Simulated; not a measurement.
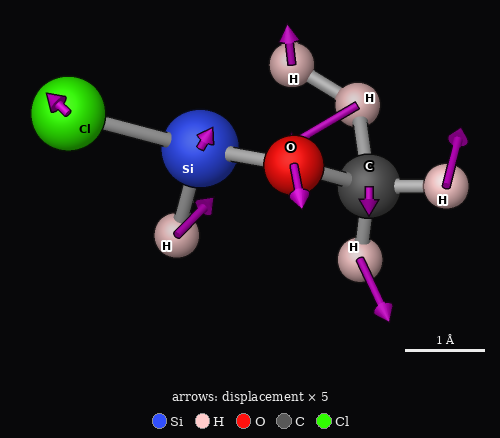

A constrained relaxation of CH5ClOSi. The starting structure is drawn; purple arrows show the displacements, 5 times their true length. The two geometries are superimposed by the best rigid fit.

The picture is a ball-and-stick view, seen from a free direction.

The reaction that was planned forms H2–H5, Si1–C4 and breaks Si1–H2, C4–H5 (atoms numbered from 1 in input order).

Level of theory: RKS PBE0-D4/def2-SVP.

Input
```yaml
crystal:
  periodic: [false, false, false]
  atoms:
    - {symbol: Si, position_ang: [-0.183800, 1.074400, 0.061500]}
    - {symbol: H, position_ang: [0.303300, 0.207100, -1.519900]}
    - {symbol: O, position_ang: [0.683100, 0.007900, 0.818300]}
    - {symbol: C, position_ang: [0.230000, -1.081500, 0.170900]}
    - {symbol: H, position_ang: [0.323300, -0.721100, -1.169600]}
    - {symbol: H, position_ang: [-1.625300, 0.888300, 0.101500]}
    - {symbol: Cl, position_ang: [0.225800, 2.909000, 0.758300]}
    - {symbol: H, position_ang: [0.855400, -1.942000, 0.427700]}
    - {symbol: H, position_ang: [-0.811800, -1.342200, 0.351300]}
basis:
  gaussian: {orbitals: def2-SVP}
hamiltonian: {xc: pbe0, dispersion: d4}
relax: {f_tol: 0.04, max_steps: 150, escape_saddle: false, constraints: [{distance: [1, 4]}, {distance: [0, 3]}, {distance: [0, 1]}, {distance: [3, 4]}]}
```

Command:
```bash
dft run in.yaml --threads 4 --pin off --events-out ev --progress --plain --max-ram 9574MiB
```

Describe the change and its energy.

Answer. After 6 accepted moves (7 points after the start) the energy has fallen by 26.6 kJ/mol. Largest force component left free by the constraints: 1.7 eV/Å at the start, 0.024 eV/Å at the end. The line search rejected the trial step at point 4 of the run, counted from 0. H5 moves most after the best rigid fit: 0.23 Å. By element the largest moves are H 0.23 Å, O 0.14 Å, Cl 0.09 Å, C 0.08 Å, Si 0.07 Å. Near-neighbour distances that change, for instance: Si1–H5 2.235 → 1.995 Å, Si1–O3 1.569 → 1.635 Å, Si1–Cl7 2.005 → 2.057 Å, O3–C4 1.346 → 1.384 Å. Bond angles that change, for instance: H5–C4–H9 106.6° → 113.2°, H5–C4–H8 113.0° → 106.5°, Si1–O3–C4 97.6° → 93.1°.

Run time: the PBE0-D4/def2-SVP run behind this (9 atoms in its input) needed 11 s (wall time) on 4 threads of Arm Neoverse V2. The host was shared, and the program was a development build.
